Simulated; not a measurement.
## Electronic structure of H$_{3}$Si···H$_{2}$O (doublet) in real space

Input file:

```
crystal:
  periodic: [false, false, false]
  atoms:
    - { symbol: Si, position_ang: [0.009711, 0.014998, -0.109954] }
    - { symbol: H, position_ang: [0.014987, 0.024382, 1.367962] }
    - { symbol: H, position_ang: [1.427256, 0.008061, -0.609947] }
    - { symbol: H, position_ang: [-0.70506, 1.239038, -0.610426] }
    - { symbol: H, position_ang: [-0.702204, -1.217965, -0.597746] }
    - { symbol: O, position_ang: [-0.011021, -0.018268, 3.573987] }
    - { symbol: H, position_ang: [-0.54667, -0.851346, 3.614623] }
magnetization:
  spin_polarized: true
  initial_magnetization: 1
basis:
  gaussian: { orbitals: def2-SVP }
hamiltonian:
  xc: revpbe
  dispersion: d4
relax:
  f_tol: 0.03
  max_steps: 50
output:
  orbitals: {}
```

Launched as:

```sh
dft run input.yaml --threads 1 --pin off --max-ram 2048MiB --backend cpu --events-out ev --progress --plain --runs-dir out
```

The fields are those of the run's last geometry, not of the input's.

The calculation used an electronic-structure code, UKS revPBE-D4/def2-SVP.

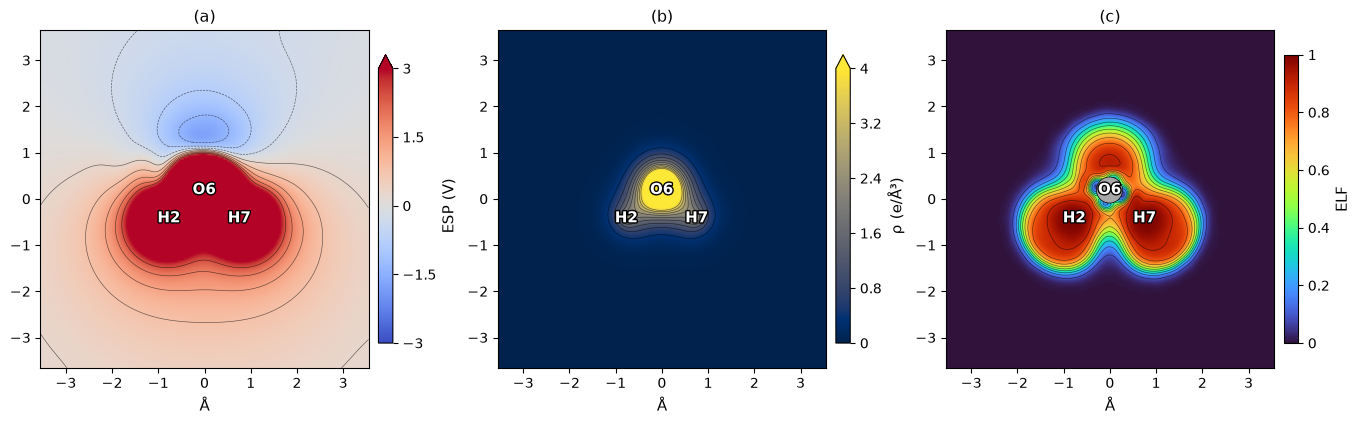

Figure 1. (a) molecular electrostatic potential; (b) electron density; (c) ELF on the plane of atoms H2, O6 and H7. Grey discs cover the atomic cores in the ELF map.

**Describe what can be read from this map.**

The plane passes through H and O nuclei. O–H (0.98 Å): the density is about 3.6 e/Å³ at the midpoint; the ELF climbs to about 1 towards the hydrogen, as it does in any bond to H; an ordinary covalent bond to hydrogen. The ELF also peaks beside O6, away from the bonds: non-bonding electrons, paired or unpaired. Outside the dense part of the complex the potential is most negative (−1.7 V) near O6.

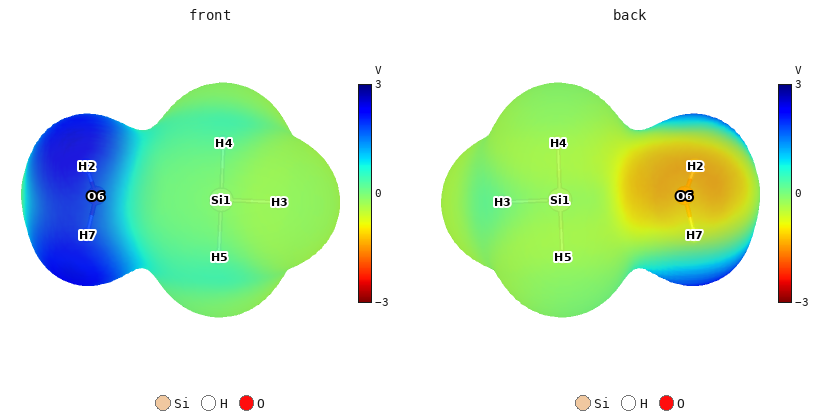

Figure 2. The molecular electrostatic potential painted on the density surface at 0.002 e/bohr³, seen from the front and from behind; red is negative and blue positive.

**Where is the surface potential most negative and most positive?**

The most negative region (about −1.3 V, or −30 kcal/mol for a unit charge) lies over O6, the most positive (about +2.4 V, or +55 kcal/mol for a unit charge) over H2 and H7. O6 is a likely acceptor of a hydrogen bond.

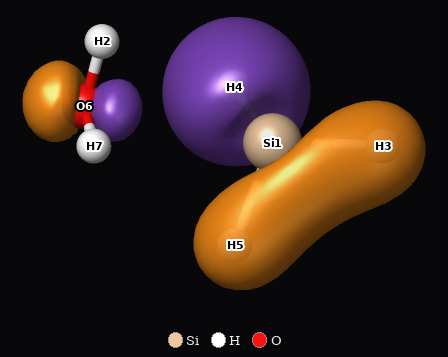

Figure 3. The HOMO−1 (β) at ±0.15 Å⁻³ᐟ² (orange and purple are the two phases), seen at a tilt.

**Where does this orbital lie, and at what energy?**

Its weight (Hirshfeld) is mainly on Si1 (about 40 %), H4 (about 30 %), H3 (about 10 %), H5 (about 10 %) and O6 (about 10 %). Its energy is −7.98 eV.

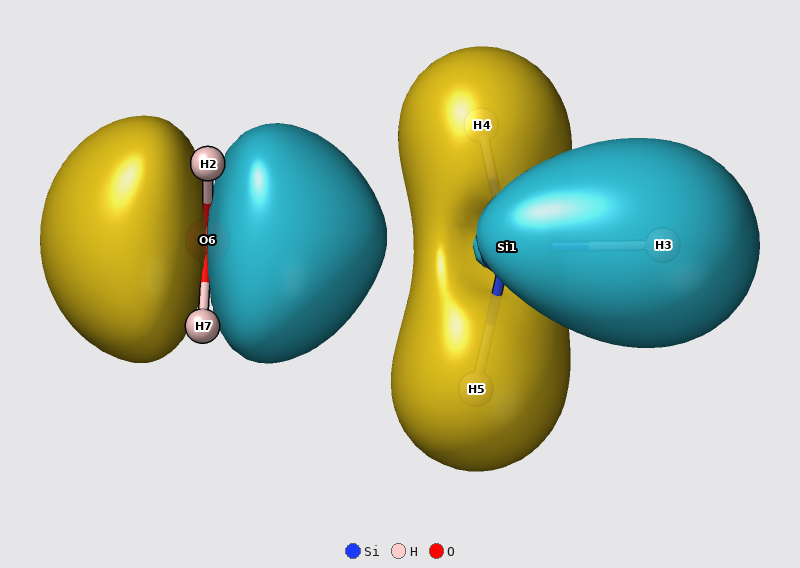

Figure 4. The HOMO (β) at ±0.08 Å⁻³ᐟ² (yellow and cyan are the two phases), seen at a tilt.

**What is the character of this orbital?**

Its weight (Hirshfeld) is mainly on O6 (about 60 %), Si1 (about 15 %) and H3 (about 10 %). Its energy is −7.18 eV.

Run time: the revPBE-D4/def2-SVP relaxation behind this (7 atoms in its input) needed 55 s (wall time) on one thread of Arm Neoverse V2, with a peak memory of 0.12 GiB. The host was shared, and the program was a development build.
